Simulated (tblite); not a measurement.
# Run report: C$_{5}$H$_{8}$BBrS, geometry relaxation (part 2 of 4)

C$_{5}$H$_{8}$BBrS; GFN2-xTB geometry optimisation, gas phase (tblite 0.8.0). It belongs to a series of runs on one base structure; here: H on C replaced by SCH3.

Geometry of the input (Å):
```
C  -3.3219  0.4511  0.4122
S  -2.4017  -0.7361  -0.5903
C  -0.6187  -0.3647  -0.5950
C  0.0060  -0.5224  0.7624
C  1.4211  -0.1932  0.6323
C  2.5832  0.1056  0.5095
B  4.0621  0.4626  0.3721
Br 5.5288  -0.8511  0.7222
H  -2.6868  1.3715  0.5147
H  -3.5096  -0.0317  1.4119
H  -4.2756  0.6922  -0.0978
H  -0.1364  -1.1229  -1.2489
H  -0.4679  0.6561  -0.9540
H  -0.1306  -1.5953  1.1010
H  -0.4318  0.1446  1.5291
H  4.3722  1.5425  0.0420
```

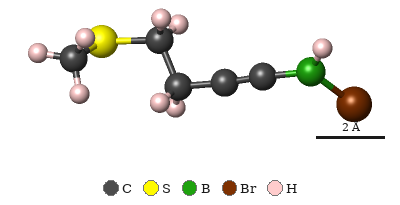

The geometry at step 60 of the log (ball-and-stick view, seen at an oblique angle).

## Trajectory as extended XYZ, continued
```
16
Properties=species:S:1:pos:R:3:forces:R:3 step=35 energy=-634.49187
C    -3.1620    0.4248    0.4075   -0.0070  -0.0100  -0.0130
S    -2.4008   -0.8821   -0.6060   -0.0390   0.0210  -0.0290
C    -0.6655   -0.3418   -0.5897   -0.0150  -0.0050  -0.0040
C    -0.0080   -0.5316    0.7771   -0.0090  -0.0280  -0.0170
C     1.3841   -0.1704    0.6844    0.0120  -0.0430   0.0310
C     2.5495    0.1207    0.5438    0.0170   0.0360   0.0080
B     3.9951    0.4517    0.3871    0.0600   0.0080  -0.0010
Br    5.2934   -0.8437    0.7603    0.0130  -0.0290   0.0160
H    -2.5631    1.3276    0.3376   -0.0220  -0.0070  -0.0220
H    -3.2432    0.0942    1.4397    0.0010   0.0230  -0.0140
H    -4.1496    0.6047   -0.0059   -0.0090   0.0020   0.0620
H    -0.1711   -0.9655   -1.3343    0.0100   0.0220  -0.0140
H    -0.6219    0.7005   -0.9081   -0.0080  -0.0030  -0.0210
H    -0.0965   -1.5793    1.0743   -0.0220  -0.0290   0.0600
H    -0.4991    0.0920    1.5305    0.0090  -0.0080  -0.0230
H     4.3511    1.5071    0.0252    0.0080   0.0500  -0.0170
16
Properties=species:S:1:pos:R:3:forces:R:3 step=39 energy=-634.49692
C    -3.1508    0.4333    0.4111    0.0070   0.0220   0.0050
S    -2.4112   -0.8636   -0.6258    0.0320  -0.0290  -0.0350
C    -0.6667   -0.3461   -0.5985    0.0110  -0.0100  -0.0380
C    -0.0125   -0.5486    0.7660    0.0600  -0.0170   0.0690
C     1.3744   -0.1576    0.6945    0.1290  -0.0280  -0.0420
C     2.5384    0.1478    0.5604    0.0000   0.0130   0.0070
B     3.9925    0.4597    0.3973   -0.0860   0.0700  -0.0100
Br    5.2589   -0.8625    0.7896    0.0130   0.0320  -0.0010
H    -2.5940    1.3558    0.2748   -0.0380   0.0010  -0.0020
H    -3.1526    0.1310    1.4554    0.0270   0.0070  -0.0200
H    -4.1708    0.5619    0.0655   -0.0250   0.0120   0.0270
H    -0.1659   -0.9633   -1.3427   -0.0380  -0.0320  -0.0580
H    -0.6103    0.6968   -0.9141   -0.0220   0.0130   0.0170
H    -0.0724   -1.6019    1.0577   -0.0710   0.0250  -0.0020
H    -0.5209    0.0562    1.5204   -0.0120   0.0130   0.0480
H     4.3565    1.5100    0.0120    0.0150  -0.0910   0.0350
16
Properties=species:S:1:pos:R:3:forces:R:3 step=42 energy=-634.49988
C    -3.1492    0.4374    0.4105   -0.0010  -0.0260  -0.0310
S    -2.4146   -0.8560   -0.6408    0.0290   0.0400   0.0560
C    -0.6647   -0.3505   -0.6037    0.0380   0.0020   0.0340
C    -0.0070   -0.5569    0.7654   -0.0490   0.0260  -0.0560
C     1.3802   -0.1630    0.6950   -0.0840  -0.0450   0.0010
C     2.5388    0.1618    0.5694   -0.0340   0.0000  -0.0100
B     3.9885    0.4683    0.4023    0.0410  -0.0470   0.0210
Br    5.2458   -0.8640    0.8005    0.0150   0.0370   0.0010
H    -2.6176    1.3690    0.2521    0.0120   0.0440  -0.0240
H    -3.1169    0.1472    1.4560    0.0550  -0.0360   0.0300
H    -4.1828    0.5475    0.1022   -0.0310  -0.0150  -0.0280
H    -0.1698   -0.9670   -1.3536   -0.0310  -0.0180  -0.0150
H    -0.6046    0.6944   -0.9144   -0.0110  -0.0100   0.0230
H    -0.0706   -1.6095    1.0557   -0.0480   0.0010  -0.0100
H    -0.5252    0.0451    1.5178    0.0540   0.0030   0.0150
H     4.3621    1.5052    0.0092    0.0470   0.0430  -0.0080
16
Properties=species:S:1:pos:R:3:forces:R:3 step=46 energy=-634.50307
C    -3.1418    0.4425    0.4103    0.0210   0.0150   0.0090
S    -2.4131   -0.8474   -0.6449   -0.0430  -0.0310   0.0020
C    -0.6613   -0.3524   -0.6084   -0.0660   0.0160  -0.0130
C    -0.0116   -0.5649    0.7592    0.0110  -0.0280   0.0130
C     1.3744   -0.1686    0.6967    0.0500   0.0100  -0.0050
C     2.5279    0.1783    0.5763    0.0050  -0.0370  -0.0180
B     3.9838    0.4730    0.4102   -0.0300   0.0330  -0.0110
Br    5.2306   -0.8636    0.8170    0.0230   0.0040   0.0160
H    -2.6392    1.3851    0.2141   -0.0210   0.0100  -0.0010
H    -3.0535    0.1663    1.4580    0.0130   0.0110  -0.0120
H    -4.1909    0.5221    0.1426    0.0280  -0.0340  -0.0050
H    -0.1775   -0.9690   -1.3670   -0.0040   0.0210   0.0420
H    -0.6048    0.6939   -0.9106    0.0300   0.0230  -0.0120
H    -0.0773   -1.6183    1.0446   -0.0290  -0.0250  -0.0150
H    -0.5276    0.0286    1.5198    0.0240   0.0310  -0.0140
H     4.3744    1.5033    0.0055   -0.0130  -0.0180   0.0240
16
Properties=species:S:1:pos:R:3:forces:R:3 step=49 energy=-634.50520
C    -3.1346    0.4487    0.4103   -0.0020  -0.0060   0.0040
S    -2.4201   -0.8424   -0.6500    0.0140   0.0170  -0.0090
C    -0.6678   -0.3517   -0.6120    0.0240   0.0050   0.0150
C    -0.0135   -0.5754    0.7536    0.0110   0.0090   0.0110
C     1.3734   -0.1764    0.6971   -0.0010  -0.0230  -0.0400
C     2.5226    0.1857    0.5789    0.0190  -0.0380  -0.0210
B     3.9792    0.4798    0.4165   -0.0030  -0.0080  -0.0040
Br    5.2217   -0.8595    0.8339    0.0130   0.0000   0.0210
H    -2.6685    1.4031    0.1835    0.0000  -0.0080  -0.0090
H    -2.9981    0.1861    1.4554    0.0000   0.0310   0.0220
H    -4.1935    0.4935    0.1803   -0.0160  -0.0170   0.0080
H    -0.1869   -0.9692   -1.3705    0.0120   0.0040   0.0060
H    -0.5959    0.6955   -0.9103   -0.0240  -0.0010  -0.0070
H    -0.0878   -1.6306    1.0330    0.0040   0.0090  -0.0130
H    -0.5219    0.0202    1.5175   -0.0060   0.0130  -0.0030
H     4.3840    1.5013    0.0063   -0.0460   0.0120   0.0190
16
Properties=species:S:1:pos:R:3:forces:R:3 step=53 energy=-634.50791
C    -3.1285    0.4528    0.4129   -0.0440   0.0140   0.0120
S    -2.4215   -0.8343   -0.6547    0.0190   0.0020   0.0230
C    -0.6690   -0.3473   -0.6117    0.0000  -0.0060  -0.0440
C    -0.0142   -0.5809    0.7509   -0.0320   0.0230  -0.0600
C     1.3735   -0.1906    0.6830   -0.0020  -0.0100   0.0350
C     2.5223    0.1732    0.5695   -0.0210  -0.0260  -0.0270
B     3.9754    0.4801    0.4203    0.0590  -0.0640   0.0110
Br    5.2211   -0.8533    0.8583    0.0020   0.0380   0.0050
H    -2.6964    1.4155    0.1523   -0.0270  -0.0200  -0.0080
H    -2.9478    0.2179    1.4594   -0.0130   0.0100  -0.0320
H    -4.1967    0.4593    0.2172    0.0300   0.0150   0.0370
H    -0.1887   -0.9669   -1.3673    0.0230  -0.0060  -0.0450
H    -0.5956    0.6988   -0.9129   -0.0110   0.0050   0.0170
H    -0.0977   -1.6391    1.0149    0.0130   0.0260   0.0480
H    -0.5176    0.0187    1.5152    0.0250  -0.0260   0.0180
H     4.3741    1.5050    0.0162   -0.0220   0.0240   0.0100
16
Properties=species:S:1:pos:R:3:forces:R:3 step=56 energy=-634.51076
C    -3.1329    0.4582    0.4148    0.0160   0.0140   0.0010
S    -2.4232   -0.8213   -0.6592   -0.0380  -0.0570   0.0200
C    -0.6694   -0.3444   -0.6168   -0.0130  -0.0070  -0.0280
C    -0.0136   -0.5867    0.7424    0.0240  -0.0080   0.0090
C     1.3822   -0.2242    0.6685   -0.0140   0.0460   0.0250
C     2.5279    0.1491    0.5527    0.0220  -0.0320  -0.0200
B     3.9814    0.4751    0.4245   -0.0610   0.0180  -0.0110
Br    5.2359   -0.8360    0.8833    0.0560   0.0060   0.0100
H    -2.7367    1.4277    0.1279   -0.0180   0.0230  -0.0180
H    -2.9120    0.2462    1.4570   -0.0020  -0.0160   0.0080
H    -4.2049    0.4308    0.2550   -0.0200   0.0150   0.0130
H    -0.1942   -0.9674   -1.3737    0.0130   0.0240  -0.0440
H    -0.5957    0.7022   -0.9141    0.0240   0.0140   0.0050
H    -0.1192   -1.6412    1.0152    0.0190   0.0260   0.0180
H    -0.4936    0.0250    1.5129    0.0020  -0.0170  -0.0140
H     4.3604    1.5157    0.0330   -0.0120  -0.0500   0.0260
16
Properties=species:S:1:pos:R:3:forces:R:3 step=60 energy=-634.51323
C    -3.1320    0.4623    0.4169   -0.0170  -0.0030   0.0010
S    -2.4268   -0.8249   -0.6541    0.0160   0.0160   0.0230
C    -0.6717   -0.3417   -0.6236    0.0020  -0.0030   0.0240
C    -0.0138   -0.5876    0.7356   -0.0100  -0.0080   0.0070
C     1.3821   -0.2344    0.6615   -0.0010   0.0180  -0.0200
C     2.5314    0.1215    0.5337   -0.0030  -0.0060   0.0160
B     3.9787    0.4670    0.4258    0.0360  -0.0240   0.0130
Br    5.2536   -0.8201    0.9038    0.0320   0.0160   0.0010
H    -2.7631    1.4360    0.1048   -0.0160  -0.0260   0.0010
H    -2.8851    0.2686    1.4581    0.0050   0.0040  -0.0340
H    -4.2081    0.4122    0.2845    0.0170   0.0150   0.0080
H    -0.1910   -0.9594   -1.3828   -0.0350   0.0320  -0.0190
H    -0.5962    0.7077   -0.9138   -0.0130  -0.0180  -0.0020
H    -0.1270   -1.6386    1.0123    0.0180  -0.0340   0.0060
H    -0.4834    0.0251    1.5104   -0.0420   0.0200  -0.0170
H     4.3448    1.5153    0.0505    0.0100   0.0010  -0.0060
16
Properties=species:S:1:pos:R:3:forces:R:3 step=63 energy=-634.51461
C    -3.1316    0.4627    0.4169   -0.0190   0.0180   0.0120
S    -2.4269   -0.8283   -0.6478   -0.0090  -0.0090  -0.0140
C    -0.6730   -0.3418   -0.6237   -0.0270   0.0060  -0.0140
C    -0.0146   -0.5897    0.7346   -0.0010   0.0080  -0.0190
C     1.3803   -0.2334    0.6563    0.0190  -0.0120   0.0070
C     2.5341    0.1084    0.5292    0.0140  -0.0030   0.0250
B     3.9812    0.4599    0.4285    0.0140   0.0030   0.0060
Br    5.2681   -0.8118    0.9134    0.0170   0.0100   0.0000
H    -2.7735    1.4359    0.0913   -0.0040  -0.0180   0.0070
H    -2.8706    0.2788    1.4560    0.0010   0.0150  -0.0180
H    -4.2093    0.4083    0.2992    0.0200  -0.0090  -0.0030
H    -0.1952   -0.9470   -1.3944   -0.0220  -0.0200   0.0200
H    -0.6016    0.7080   -0.9118   -0.0200   0.0140   0.0240
H    -0.1244   -1.6416    1.0145    0.0110   0.0160  -0.0120
H    -0.4885    0.0272    1.5045   -0.0110  -0.0130  -0.0120
H     4.3380    1.5133    0.0569    0.0150  -0.0070  -0.0080
16
Properties=species:S:1:pos:R:3:forces:R:3 step=67 energy=-634.51581
C    -3.1344    0.4685    0.4174    0.0140  -0.0160  -0.0120
S    -2.4342   -0.8246   -0.6497   -0.0190   0.0190   0.0180
C    -0.6806   -0.3400   -0.6273    0.0140   0.0000  -0.0020
C    -0.0135   -0.5949    0.7256    0.0100   0.0050  -0.0040
C     1.3857   -0.2491    0.6478   -0.0080   0.0210   0.0010
C     2.5410    0.0917    0.5294    0.0040  -0.0040   0.0190
B     3.9868    0.4560    0.4366   -0.0020  -0.0010   0.0080
Br    5.2886   -0.7947    0.9342    0.0100  -0.0060   0.0050
H    -2.8097    1.4439    0.0663    0.0010  -0.0020  -0.0060
H    -2.8318    0.3062    1.4480   -0.0140   0.0120   0.0060
H    -4.2126    0.3855    0.3359   -0.0080  -0.0030   0.0030
H    -0.2110   -0.9442   -1.4024    0.0110  -0.0150  -0.0120
H    -0.6057    0.7121   -0.9056   -0.0290   0.0090  -0.0080
H    -0.1293   -1.6451    1.0080    0.0050  -0.0010  -0.0190
H    -0.4844    0.0256    1.4943    0.0190  -0.0130   0.0140
H     4.3375    1.5120    0.0652   -0.0070  -0.0060  -0.0110
16
Properties=species:S:1:pos:R:3:forces:R:3 step=70 energy=-634.51634
C    -3.1329    0.4684    0.4176   -0.0100   0.0130   0.0080
S    -2.4365   -0.8257   -0.6472    0.0160  -0.0120   0.0050
C    -0.6819   -0.3392   -0.6294   -0.0070  -0.0010  -0.0010
C    -0.0139   -0.5930    0.7230    0.0010  -0.0090   0.0000
C     1.3832   -0.2387    0.6499    0.0050   0.0100  -0.0010
C     2.5421    0.0912    0.5360    0.0030   0.0060   0.0150
B     3.9881    0.4534    0.4393    0.0060  -0.0020   0.0110
Br    5.2927   -0.7952    0.9376   -0.0060   0.0020   0.0020
H    -2.8107    1.4426    0.0596   -0.0130  -0.0040   0.0010
H    -2.8257    0.3138    1.4486   -0.0160   0.0060  -0.0090
H    -4.2119    0.3825    0.3418    0.0120   0.0060   0.0040
H    -0.2122   -0.9447   -1.4044   -0.0010   0.0180  -0.0030
H    -0.6131    0.7144   -0.9049   -0.0130  -0.0130  -0.0220
H    -0.1194   -1.6455    0.9998   -0.0050  -0.0150  -0.0140
H    -0.4938    0.0170    1.4943    0.0330   0.0010   0.0140
H     4.3380    1.5076    0.0619   -0.0050  -0.0060  -0.0100
16
Properties=species:S:1:pos:R:3:forces:R:3 step=74 energy=-634.51714
C    -3.1346    0.4723    0.4179   -0.0130   0.0040   0.0060
S    -2.4399   -0.8266   -0.6433   -0.0090  -0.0150   0.0230
C    -0.6866   -0.3382   -0.6324    0.0020   0.0060   0.0050
C    -0.0111   -0.5964    0.7159    0.0040   0.0070  -0.0020
C     1.3857   -0.2395    0.6455    0.0080  -0.0320  -0.0080
C     2.5478    0.0840    0.5465   -0.0030   0.0100   0.0020
B     3.9926    0.4505    0.4490   -0.0020   0.0020  -0.0020
Br    5.3048   -0.7873    0.9514   -0.0030  -0.0050   0.0090
H    -2.8328    1.4466    0.0427   -0.0080  -0.0080   0.0030
H    -2.8096    0.3343    1.4455    0.0010   0.0050  -0.0060
H    -4.2133    0.3709    0.3639    0.0010   0.0050  -0.0110
H    -0.2191   -0.9398   -1.4116    0.0010   0.0110  -0.0020
H    -0.6261    0.7152   -0.9087    0.0140   0.0070  -0.0050
H    -0.1191   -1.6511    0.9861    0.0150   0.0110  -0.0070
H    -0.4816    0.0114    1.4949   -0.0090  -0.0110   0.0010
H     4.3354    1.5027    0.0601    0.0020   0.0020  -0.0060
16
Properties=species:S:1:pos:R:3:forces:R:3 step=77 energy=-634.51743
C    -3.1374    0.4744    0.4186    0.0100  -0.0110  -0.0060
S    -2.4426   -0.8290   -0.6382    0.0100   0.0100   0.0230
C    -0.6892   -0.3365   -0.6333    0.0000   0.0060  -0.0090
C    -0.0093   -0.5973    0.7120    0.0020  -0.0090  -0.0020
C     1.3887   -0.2459    0.6419    0.0090   0.0050   0.0000
C     2.5506    0.0806    0.5506   -0.0030   0.0020  -0.0090
B     3.9950    0.4491    0.4531    0.0030   0.0020  -0.0040
Br    5.3116   -0.7826    0.9601   -0.0120  -0.0020   0.0090
H    -2.8461    1.4479    0.0343    0.0010   0.0000  -0.0070
H    -2.8005    0.3458    1.4432   -0.0070   0.0060   0.0080
H    -4.2152    0.3654    0.3741   -0.0190  -0.0010  -0.0040
H    -0.2232   -0.9358   -1.4151    0.0000  -0.0010  -0.0040
H    -0.6298    0.7167   -0.9106    0.0040   0.0080   0.0090
H    -0.1177   -1.6523    0.9789    0.0030  -0.0090   0.0010
H    -0.4778    0.0077    1.4944   -0.0010  -0.0050  -0.0010
H     4.3351    1.5007    0.0595    0.0000  -0.0020  -0.0030
16
Properties=species:S:1:pos:R:3:forces:R:3 step=81 energy=-634.51770
C    -3.1368    0.4738    0.4192   -0.0140   0.0120   0.0050
S    -2.4401   -0.8333   -0.6298   -0.0030  -0.0100  -0.0140
C    -0.6889   -0.3348   -0.6341    0.0100  -0.0040   0.0150
C    -0.0082   -0.5982    0.7107    0.0080  -0.0020   0.0010
C     1.3883   -0.2415    0.6434   -0.0080   0.0010   0.0030
C     2.5495    0.0870    0.5535    0.0050   0.0000  -0.0130
B     3.9945    0.4501    0.4534    0.0000   0.0020  -0.0050
Br    5.3042   -0.7871    0.9635    0.0000  -0.0010   0.0100
H    -2.8427    1.4449    0.0304   -0.0050  -0.0030   0.0010
H    -2.8022    0.3499    1.4455   -0.0150   0.0090  -0.0010
H    -4.2158    0.3672    0.3722    0.0190  -0.0030   0.0000
H    -0.2216   -0.9318   -1.4169   -0.0120   0.0000  -0.0030
H    -0.6324    0.7190   -0.9102    0.0000   0.0020   0.0160
H    -0.1111   -1.6550    0.9731   -0.0040  -0.0040  -0.0040
H    -0.4806    0.0005    1.4959    0.0040  -0.0050  -0.0070
H     4.3364    1.4983    0.0537    0.0140   0.0060  -0.0030
16
Properties=species:S:1:pos:R:3:forces:R:3 step=84 energy=-634.51811
C    -3.1414    0.4771    0.4204   -0.0010   0.0080   0.0000
S    -2.4392   -0.8362   -0.6187   -0.0280   0.0090  -0.0080
C    -0.6898   -0.3312   -0.6346   -0.0020  -0.0180   0.0100
C    -0.0027   -0.6047    0.7045   -0.0040   0.0070   0.0090
C     1.3934   -0.2468    0.6399   -0.0020  -0.0060  -0.0110
C     2.5543    0.0834    0.5509   -0.0060   0.0060  -0.0110
B     3.9986    0.4502    0.4560    0.0020  -0.0020  -0.0040
Br    5.3065   -0.7815    0.9836    0.0050   0.0010   0.0090
H    -2.8635    1.4458    0.0142   -0.0030   0.0000   0.0020
H    -2.7953    0.3731    1.4451   -0.0070   0.0030  -0.0050
H    -4.2194    0.3573    0.3869    0.0150  -0.0080  -0.0070
H    -0.2308   -0.9261   -1.4237    0.0080   0.0120  -0.0120
H    -0.6360    0.7247   -0.9043   -0.0020  -0.0190   0.0140
H    -0.1089   -1.6630    0.9607    0.0120   0.0080  -0.0060
H    -0.4742   -0.0094    1.4921    0.0000  -0.0030   0.0210
H     4.3409    1.4962    0.0506    0.0120   0.0020  -0.0020
```

The GFN2-xTB geometry optimisation behind this (16 atoms in its input) took 1.4 s of wall time on one thread of Arm Neoverse V1, with a peak memory of 0.18 GiB. The host was shared with other jobs, which can slow a run.
